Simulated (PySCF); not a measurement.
## C₅H₁₂O: spin–spin coupling calculation

The run: spin–spin coupling calculation of C₅H₁₂O. Method and program: B3LYP/pcSseg-1 H:pcJ-1 indirect spin-spin coupling, non-relativistic, gas phase (PySCF 2.14.0).

The geometry comes from this level: PBE0-D3(BJ)/def2-SVP.

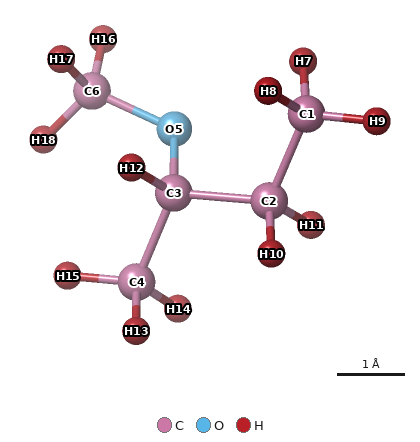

Figure 1. The structure as given in the input (ball-and-stick view, seen at a tilt; atoms are numbered from 1 in the order of the input).

The input
```
{"job": {"xc": "B3LYP", "basis": {"default": "pcSseg-1", "H": "pcJ-1"}, "nuclei": ["H", "F", "P", "Si", "B"], "kind": "j"}, "charge": 0, "multiplicity": 1}
C     -2.208724    -0.526305     0.162252
C     -1.266252     0.647106    -0.042085
C      0.193322     0.298395     0.207892
C      1.106108     1.507436     0.067663
O      0.535495    -0.721526    -0.704295
C      1.657459    -1.472684    -0.368675
H     -1.917527    -1.365293    -0.485320
H     -2.183227    -0.882021     1.205026
H     -3.248711    -0.254081    -0.071651
H     -1.541197     1.485557     0.619486
H     -1.348398     1.023872    -1.076642
H      0.285425    -0.102689     1.241693
H      0.830057     2.290613     0.789758
H      1.025670     1.925306    -0.947852
H      2.159840     1.247380     0.248030
H      1.760680    -2.272507    -1.116055
H      1.557702    -1.941025     0.631381
H      2.593520    -0.881213    -0.372262
```

The first line tells a small driver script what to run in PySCF; the rest is the geometry in Å.

Command:
```bash
OMP_NUM_THREADS=1 python <driver script> task.json out
```

Output
```
coarse grid: 13960 points
cycle   1  E = -272.8076145540  dE =  3.768e-01  |g| = 6.845e-01  |ddm| = 3.004e+00
cycle   2  E = -272.6888915434  dE =  1.187e-01  |g| = 1.040e+00  |ddm| = 1.622e+00
cycle   3  E = -272.9039846079  dE = -2.151e-01  |g| = 1.232e-01  |ddm| = 1.141e+00
cycle   4  E = -272.9066175186  dE = -2.633e-03  |g| = 4.093e-02  |ddm| = 1.050e-01
cycle   5  E = -272.9069941123  dE = -3.766e-04  |g| = 5.676e-03  |ddm| = 3.219e-02
cycle   6  E = -272.9069999954  dE = -5.883e-06  |g| = 2.163e-03  |ddm| = 5.959e-03
final grid: 131712 points
cycle   7  E = -272.9671117471  dE = -4.651e-05  |g| = 8.196e-03  |ddm| = 2.432e-02
cycle   8  E = -272.9671000152  dE =  1.173e-05  |g| = 1.102e-02  |ddm| = 1.408e-02
cycle   9  E = -272.9671273760  dE = -2.736e-05  |g| = 9.742e-04  |ddm| = 8.040e-03
cycle  10  E = -272.9671275489  dE = -1.729e-07  |g| = 2.375e-04  |ddm| = 1.021e-03
cycle  11  E = -272.9671275591  dE = -1.014e-08  |g| = 6.764e-05  |ddm| = 2.377e-04
cycle  12  E = -272.9671275601  dE = -9.886e-10  |g| = 1.653e-05  |ddm| = 5.927e-05
```

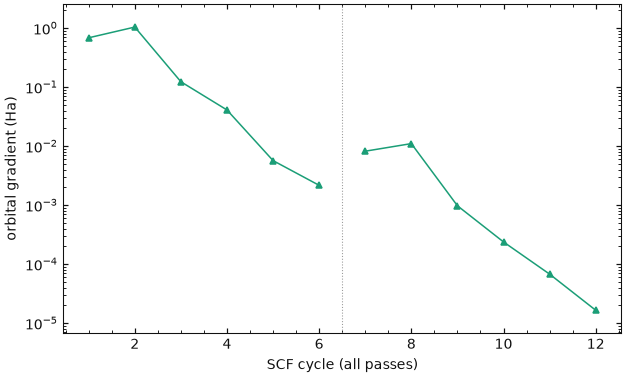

Figure 2. Convergence of the self-consistent field: orbital gradient against the SCF cycle. The dotted line marks the change from a coarse to the final integration grid. The first 6 cycles use a coarse grid, the final grid takes over at cycle 7, and the field converges after 12 cycles in all.

```
converged SCF energy = -272.9671275601

Indirect spin-spin couplings (Hz)
  i      j    bonds     total        FC       PSO       DSO        SD
  6 H    7 H    2    -13.847   -13.753     2.204    -2.298         -
  6 H    8 H    2    -14.037   -13.907     2.360    -2.489         -
  6 H    9 H    3     16.416    16.812     2.330    -2.726         -
  6 H   10 H    3      3.936     4.029     0.286    -0.379         -
  6 H   11 H    4     -0.362    -0.264     0.186    -0.284         -
  6 H   12 H    5     -0.162     0.026     1.011    -1.199         -
  6 H   14 H    5     -0.287    -0.105     0.945    -1.126         -
  6 H   17 H    6     -0.163     0.010     0.886    -1.058         -
  7 H    8 H    2    -14.169   -14.043     2.375    -2.501         -
  7 H    9 H    3      4.457     4.562     0.328    -0.433         -
  7 H   10 H    3     16.047    16.443     2.324    -2.720         -
  7 H   14 H    5     -0.285    -0.140     0.794    -0.939         -
  8 H    9 H    3      3.531     3.662     0.410    -0.540         -
  8 H   10 H    3      4.002     4.097     0.265    -0.359         -
  8 H   11 H    4     -0.470    -0.269     1.201    -1.402         -
  8 H   13 H    5     -0.189    -0.070     0.734    -0.853         -
  8 H   14 H    5      0.255     0.437     1.097    -1.279         -
  8 H   17 H    6     -0.164     0.027     1.023    -1.214         -
  9 H   10 H    2    -15.080   -15.103     1.819    -1.796         -
  9 H   11 H    3      2.208     2.231     0.098    -0.121         -
  9 H   12 H    4      0.637     0.434    -1.290     1.494         -
  9 H   13 H    4     -0.318    -0.238     0.207    -0.287         -
  9 H   14 H    4      0.202     0.417     1.219    -1.434         -
  9 H   16 H    5     -0.341    -0.170     0.838    -1.009         -
  9 H   17 H    5     -0.314    -0.119     1.017    -1.212         -
 10 H   11 H    3     11.712    12.121     2.228    -2.637         -
 10 H   12 H    4     -0.291    -0.178     0.387    -0.500         -
 10 H   14 H    4     -0.591    -0.364     1.243    -1.470         -
 10 H   15 H    5     -0.205    -0.034     0.799    -0.970         -
 10 H   17 H    5     -0.193    -0.000     0.864    -1.057         -
 11 H   12 H    3      1.976     2.000     0.102    -0.127         -
 11 H   13 H    3     13.246    13.651     2.245    -2.651         -
 11 H   14 H    3      4.265     4.325     0.104    -0.164         -
 11 H   15 H    4     -0.675    -0.368     1.418    -1.725         -
 11 H   16 H    4      0.284    -0.034    -1.724     2.042         -
 11 H   17 H    4      0.330     0.431     0.163    -0.264         -
 12 H   13 H    2    -14.104   -14.014     2.279    -2.369         -
 12 H   14 H    2    -14.889   -14.829     2.253    -2.313         -
 12 H   15 H    5     -0.278    -0.023     1.338    -1.593         -
 12 H   16 H    5     -0.249    -0.083     0.808    -0.975         -
 12 H   17 H    5     -0.327    -0.198     0.744    -0.874         -
 13 H   14 H    2    -13.216   -13.154     2.193    -2.255         -
 13 H   16 H    5     -0.280    -0.040     1.209    -1.449         -
 14 H   15 H    5     -0.313    -0.134     0.796    -0.975         -
 15 H   16 H    2    -12.943   -12.704     2.131    -2.370         -
 15 H   17 H    2    -12.594   -12.375     2.112    -2.331         -
 16 H   17 H    2     -8.851    -8.680     1.992    -2.163         -
```

Summary

| quantity | value |
| --- | --- |
| outcome | converged |
| total energy | −272.967128 hartree |
| HOMO | −7.04 eV |
| LUMO | 1.16 eV |
| dipole moment | 1.17 D |
| hardware | 1 CPU thread, shared host |
| wall time | 24 s |
| peak memory | 1.1 GiB |

Hardware: one thread of Arm Neoverse V2. The machine was shared with other jobs.
